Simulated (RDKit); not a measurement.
C$_{3}$H$_{7}$B: geometry relaxation

System: C$_{3}$H$_{7}$B, SMILES BC(=C)C.
Method: UFF (RDKit 2026.09.1).

The geometry comes from this level: GFN2-xTB.

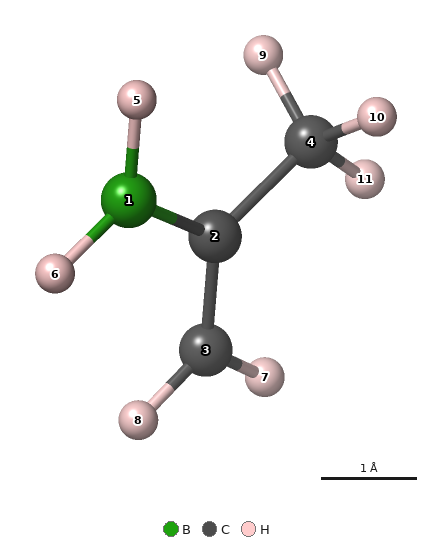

*The starting structure (ball-and-stick view, seen at a tilt; atoms are numbered from 1 in the order of the input).*

The input (job.py):
```python
import json
import numpy as np
from rdkit import Chem
from rdkit.Chem import AllChem
from rdkit.Chem import rdDetermineBonds

mol = Chem.MolFromXYZFile("mol.xyz")
rdDetermineBonds.DetermineBonds(mol, charge=0)
print("perceived SMILES:", Chem.MolToSmiles(Chem.RemoveHs(mol)))
symbols = [a.GetSymbol() for a in mol.GetAtoms()]
start = mol.GetConformer().GetPositions().copy()

ff = AllChem.UFFGetMoleculeForceField(mol)
e0 = ff.CalcEnergy()
print(f"start   E = {e0:.5f} kcal/mol")
path, flag, n = [], 1, 0
while flag and n < 2000:
    flag = ff.Minimize(maxIts=20, forceTol=0.0001)
    n += 20
    path.append((n, ff.CalcEnergy(), mol.GetConformer().GetPositions().tolist()))
    print(f"{n:5d}   E = {path[-1][1]:.5f} kcal/mol")
print("converged" if flag == 0 else "iteration limit reached")
final = mol.GetConformer().GetPositions()
for a, p in zip(symbols, final):
    print(f"{a:<2} {p[0]:11.5f} {p[1]:11.5f} {p[2]:11.5f}")
print(f"energy gained {e0 - path[-1][1]:.4f} kcal/mol")
json.dump(dict(symbols=symbols, start=start.tolist(), start_energy=e0, energy=path[-1][1], final=final.tolist(), path=path, success=flag == 0), open("results.json", "w"))
```

File mol.xyz:
```
11

B     -0.583920     1.395980     0.482510
C      0.003460    -0.002950     0.170570
C      0.357810    -0.841760     1.151430
C      0.175650    -0.429210    -1.263020
H     -0.906310     2.110360    -0.385840
H     -0.705620     1.740720     1.592880
H      0.765330    -1.824300     0.957460
H      0.250590    -0.573750     2.189260
H     -0.785300    -0.408910    -1.774880
H      0.835750     0.265590    -1.780420
H      0.592550    -1.431770    -1.339950
```

Command:
```bash
python job.py
```

What the program printed:
```
perceived SMILES: BC(=C)C
start   E = 4.27991 kcal/mol
   20   E = 3.21399 kcal/mol
   40   E = 3.21276 kcal/mol
   60   E = 3.21227 kcal/mol
   80   E = 3.20803 kcal/mol
  100   E = 3.19949 kcal/mol
  120   E = 3.16448 kcal/mol
  140   E = 3.12056 kcal/mol
  160   E = 3.09216 kcal/mol
  180   E = 3.07939 kcal/mol
  200   E = 3.07437 kcal/mol
  220   E = 3.07366 kcal/mol
  240   E = 3.07344 kcal/mol
  260   E = 3.07336 kcal/mol
  280   E = 3.07333 kcal/mol
  300   E = 3.07331 kcal/mol
  320   E = 3.07330 kcal/mol
  340   E = 3.07330 kcal/mol
  360   E = 3.07330 kcal/mol
  380   E = 3.07330 kcal/mol
  400   E = 3.07330 kcal/mol
  420   E = 3.07330 kcal/mol
converged
B     -0.70824     1.34518     0.49844
C     -0.01505    -0.02713     0.16439
C      0.47583    -0.78760     1.15237
C      0.17001    -0.43496    -1.27108
H     -1.10664     2.03820    -0.37171
H     -0.83476     1.69871     1.61928
H      0.98723    -1.72024     0.93300
H      0.37712    -0.49360     2.19390
H     -0.61492     0.01654    -1.91477
H      1.16560    -0.09597    -1.62657
H      0.10381    -1.53914    -1.37724
energy gained 1.2066 kcal/mol
```

Trajectory as extended XYZ (Å, eV, eV/Å), 21 frames, from step=20 to step=420:
```
11
Properties=species:S:1:pos:R:3 step=20 energy=0.13937
B    -0.5828    1.3970    0.4898
C     0.0096   -0.0231    0.1666
C     0.3630   -0.8461    1.1636
C     0.1737   -0.4302   -1.2716
H    -0.8935    2.1232   -0.3894
H    -0.7277    1.7484    1.6096
H     0.7728   -1.8304    0.9583
H     0.2457   -0.5528    2.2034
H    -0.8142   -0.4132   -1.7781
H     0.8557    0.2802   -1.7856
H     0.5978   -1.4531   -1.3667
11
Properties=species:S:1:pos:R:3 step=40 energy=0.13932
B    -0.5841    1.3967    0.4898
C     0.0100   -0.0227    0.1669
C     0.3622   -0.8466    1.1640
C     0.1736   -0.4303   -1.2715
H    -0.8942    2.1234   -0.3888
H    -0.7264    1.7503    1.6087
H     0.7744   -1.8296    0.9575
H     0.2452   -0.5545    2.2043
H    -0.8139   -0.4129   -1.7792
H     0.8561    0.2793   -1.7851
H     0.5971   -1.4533   -1.3664
11
Properties=species:S:1:pos:R:3 step=60 energy=0.13930
B    -0.5935    1.3927    0.4901
C     0.0065   -0.0242    0.1672
C     0.3699   -0.8439    1.1642
C     0.1729   -0.4300   -1.2713
H    -0.9068    2.1181   -0.3880
H    -0.7339    1.7480    1.6084
H     0.7898   -1.8229    0.9581
H     0.2552   -0.5505    2.2035
H    -0.8083   -0.3797   -1.7913
H     0.8854    0.2590   -1.7737
H     0.5627   -1.4667   -1.3672
11
Properties=species:S:1:pos:R:3 step=80 energy=0.13911
B    -0.5999    1.3901    0.4898
C     0.0038   -0.0249    0.1674
C     0.3766   -0.8408    1.1641
C     0.1721   -0.4305   -1.2706
H    -0.9192    2.1129   -0.3882
H    -0.7380    1.7447    1.6088
H     0.8033   -1.8164    0.9564
H     0.2610   -0.5473    2.2032
H    -0.8012   -0.3512   -1.8011
H     0.9077    0.2410   -1.7633
H     0.5338   -1.4778   -1.3665
11
Properties=species:S:1:pos:R:3 step=100 energy=0.13874
B    -0.6142    1.3846    0.4898
C    -0.0032   -0.0273    0.1674
C     0.3882   -0.8360    1.1638
C     0.1710   -0.4309   -1.2698
H    -0.9371    2.1058   -0.3879
H    -0.7502    1.7400    1.6092
H     0.8250   -1.8067    0.9555
H     0.2785   -0.5410    2.2027
H    -0.7879   -0.3017   -1.8188
H     0.9471    0.2085   -1.7453
H     0.4827   -1.4954   -1.3665
11
Properties=species:S:1:pos:R:3 step=120 energy=0.13723
B    -0.6386    1.3752    0.4915
C    -0.0095   -0.0293    0.1681
C     0.4136   -0.8223    1.1613
C     0.1701   -0.4323   -1.2705
H    -0.9879    2.0871   -0.3836
H    -0.7702    1.7299    1.6109
H     0.8782   -1.7805    0.9487
H     0.3007   -0.5311    2.2018
H    -0.7555   -0.2089   -1.8494
H     1.0195    0.1346   -1.7128
H     0.3795   -1.5225   -1.3659
11
Properties=species:S:1:pos:R:3 step=140 energy=0.13532
B    -0.6620    1.3632    0.4939
C    -0.0166   -0.0321    0.1660
C     0.4323   -0.8122    1.1591
C     0.1690   -0.4334   -1.2716
H    -1.0189    2.0713   -0.3794
H    -0.7920    1.7199    1.6122
H     0.9107   -1.7625    0.9465
H     0.3305   -0.5140    2.1989
H    -0.7201   -0.1386   -1.8702
H     1.0693    0.0725   -1.6834
H     0.2978   -1.5342   -1.3722
11
Properties=species:S:1:pos:R:3 step=160 energy=0.13409
B    -0.6841    1.3559    0.4961
C    -0.0158   -0.0296    0.1661
C     0.4527   -0.8016    1.1558
C     0.1697   -0.4341   -1.2704
H    -1.0594    2.0575   -0.3770
H    -0.8077    1.7142    1.6150
H     0.9439   -1.7457    0.9379
H     0.3495   -0.5081    2.1970
H    -0.6804   -0.0729   -1.8904
H     1.1142    0.0056   -1.6593
H     0.2173   -1.5412   -1.3708
11
Properties=species:S:1:pos:R:3 step=180 energy=0.13353
B    -0.7000    1.3483    0.4973
C    -0.0147   -0.0281    0.1647
C     0.4671   -0.7931    1.1544
C     0.1698   -0.4346   -1.2719
H    -1.0878    2.0461   -0.3733
H    -0.8267    1.7034    1.6173
H     0.9717   -1.7295    0.9381
H     0.3691   -0.4993    2.1962
H    -0.6406   -0.0162   -1.9078
H     1.1470   -0.0547   -1.6403
H     0.1449   -1.5424   -1.3747
11
Properties=species:S:1:pos:R:3 step=200 energy=0.13332
B    -0.7023    1.3478    0.4978
C    -0.0158   -0.0282    0.1646
C     0.4702   -0.7911    1.1531
C     0.1700   -0.4347   -1.2711
H    -1.0965    2.0423   -0.3731
H    -0.8282    1.7022    1.6182
H     0.9777   -1.7262    0.9345
H     0.3711   -0.4968    2.1945
H    -0.6312   -0.0042   -1.9093
H     1.1543   -0.0716   -1.6335
H     0.1307   -1.5397   -1.3756
11
Properties=species:S:1:pos:R:3 step=220 energy=0.13329
B    -0.7048    1.3465    0.4980
C    -0.0151   -0.0277    0.1646
C     0.4731   -0.7893    1.1530
C     0.1699   -0.4350   -1.2713
H    -1.0997    2.0409   -0.3726
H    -0.8329    1.6993    1.6189
H     0.9820   -1.7234    0.9342
H     0.3744   -0.4946    2.1944
H    -0.6240    0.0058   -1.9118
H     1.1592   -0.0828   -1.6310
H     0.1179   -1.5397   -1.3765
11
Properties=species:S:1:pos:R:3 step=240 energy=0.13328
B    -0.7061    1.3461    0.4982
C    -0.0153   -0.0275    0.1645
C     0.4737   -0.7889    1.1526
C     0.1700   -0.4349   -1.2711
H    -1.1027    2.0398   -0.3722
H    -0.8319    1.7001    1.6189
H     0.9837   -1.7223    0.9335
H     0.3744   -0.4950    2.1942
H    -0.6213    0.0086   -1.9126
H     1.1613   -0.0865   -1.6295
H     0.1143   -1.5396   -1.3766
11
Properties=species:S:1:pos:R:3 step=260 energy=0.13327
B    -0.7071    1.3457    0.4983
C    -0.0153   -0.0274    0.1645
C     0.4746   -0.7883    1.1525
C     0.1699   -0.4350   -1.2711
H    -1.1036    2.0394   -0.3720
H    -0.8340    1.6993    1.6191
H     0.9852   -1.7215    0.9333
H     0.3761   -0.4941    2.1940
H    -0.6187    0.0119   -1.9136
H     1.1630   -0.0905   -1.6282
H     0.1097   -1.5394   -1.3769
11
Properties=species:S:1:pos:R:3 step=280 energy=0.13327
B    -0.7074    1.3456    0.4984
C    -0.0151   -0.0273    0.1644
C     0.4750   -0.7881    1.1525
C     0.1700   -0.4350   -1.2711
H    -1.1049    2.0389   -0.3719
H    -0.8337    1.6992    1.6192
H     0.9858   -1.7211    0.9334
H     0.3760   -0.4941    2.1940
H    -0.6175    0.0132   -1.9139
H     1.1638   -0.0921   -1.6280
H     0.1081   -1.5394   -1.3770
11
Properties=species:S:1:pos:R:3 step=300 energy=0.13327
B    -0.7079    1.3454    0.4984
C    -0.0151   -0.0272    0.1644
C     0.4755   -0.7878    1.1524
C     0.1699   -0.4350   -1.2711
H    -1.1057    2.0386   -0.3718
H    -0.8347    1.6988    1.6192
H     0.9866   -1.7206    0.9330
H     0.3769   -0.4938    2.1939
H    -0.6160    0.0152   -1.9144
H     1.1648   -0.0944   -1.6270
H     0.1056   -1.5393   -1.3771
11
Properties=species:S:1:pos:R:3 step=320 energy=0.13327
B    -0.7080    1.3453    0.4984
C    -0.0151   -0.0272    0.1644
C     0.4755   -0.7878    1.1524
C     0.1700   -0.4350   -1.2711
H    -1.1062    2.0384   -0.3718
H    -0.8344    1.6989    1.6192
H     0.9868   -1.7205    0.9331
H     0.3768   -0.4937    2.1939
H    -0.6157    0.0156   -1.9145
H     1.1651   -0.0948   -1.6269
H     0.1051   -1.5392   -1.3772
11
Properties=species:S:1:pos:R:3 step=340 energy=0.13327
B    -0.7081    1.3452    0.4984
C    -0.0151   -0.0272    0.1644
C     0.4757   -0.7877    1.1524
C     0.1700   -0.4350   -1.2711
H    -1.1063    2.0383   -0.3717
H    -0.8347    1.6988    1.6193
H     0.9870   -1.7204    0.9330
H     0.3770   -0.4937    2.1939
H    -0.6153    0.0161   -1.9146
H     1.1653   -0.0954   -1.6267
H     0.1044   -1.5392   -1.3772
11
Properties=species:S:1:pos:R:3 step=360 energy=0.13327
B    -0.7081    1.3452    0.4984
C    -0.0151   -0.0272    0.1644
C     0.4758   -0.7876    1.1524
C     0.1700   -0.4350   -1.2711
H    -1.1065    2.0383   -0.3717
H    -0.8346    1.6988    1.6193
H     0.9871   -1.7203    0.9330
H     0.3770   -0.4936    2.1939
H    -0.6151    0.0163   -1.9147
H     1.1654   -0.0956   -1.6267
H     0.1042   -1.5392   -1.3772
11
Properties=species:S:1:pos:R:3 step=380 energy=0.13327
B    -0.7082    1.3452    0.4984
C    -0.0150   -0.0271    0.1644
C     0.4758   -0.7876    1.1524
C     0.1700   -0.4350   -1.2711
H    -1.1065    2.0383   -0.3717
H    -0.8347    1.6987    1.6193
H     0.9872   -1.7203    0.9330
H     0.3771   -0.4936    2.1939
H    -0.6150    0.0164   -1.9147
H     1.1655   -0.0958   -1.6266
H     0.1040   -1.5392   -1.3772
11
Properties=species:S:1:pos:R:3 step=400 energy=0.13327
B    -0.7082    1.3452    0.4984
C    -0.0150   -0.0271    0.1644
C     0.4758   -0.7876    1.1524
C     0.1700   -0.4350   -1.2711
H    -1.1066    2.0382   -0.3717
H    -0.8347    1.6987    1.6193
H     0.9872   -1.7203    0.9330
H     0.3771   -0.4936    2.1939
H    -0.6149    0.0165   -1.9148
H     1.1656   -0.0959   -1.6266
H     0.1038   -1.5391   -1.3773
11
Properties=species:S:1:pos:R:3 step=420 energy=0.13327
B    -0.7082    1.3452    0.4984
C    -0.0150   -0.0271    0.1644
C     0.4758   -0.7876    1.1524
C     0.1700   -0.4350   -1.2711
H    -1.1066    2.0382   -0.3717
H    -0.8348    1.6987    1.6193
H     0.9872   -1.7202    0.9330
H     0.3771   -0.4936    2.1939
H    -0.6149    0.0165   -1.9148
H     1.1656   -0.0960   -1.6266
H     0.1038   -1.5391   -1.3772
```

Results in brief:

| quantity | value |
| --- | --- |
| outcome | converged |
| total energy | 0.004898 hartree |
| hardware | 1 thread of Arm Neoverse V1, 24 GiB of memory available, shared host |
| peak memory | 0.074 GiB |

Time and hardware: the RDKit run behind this (11 atoms in its input) needed 0.22 s of wall time on one thread of Arm Neoverse V1. The machine was shared with other jobs, which can slow a run.
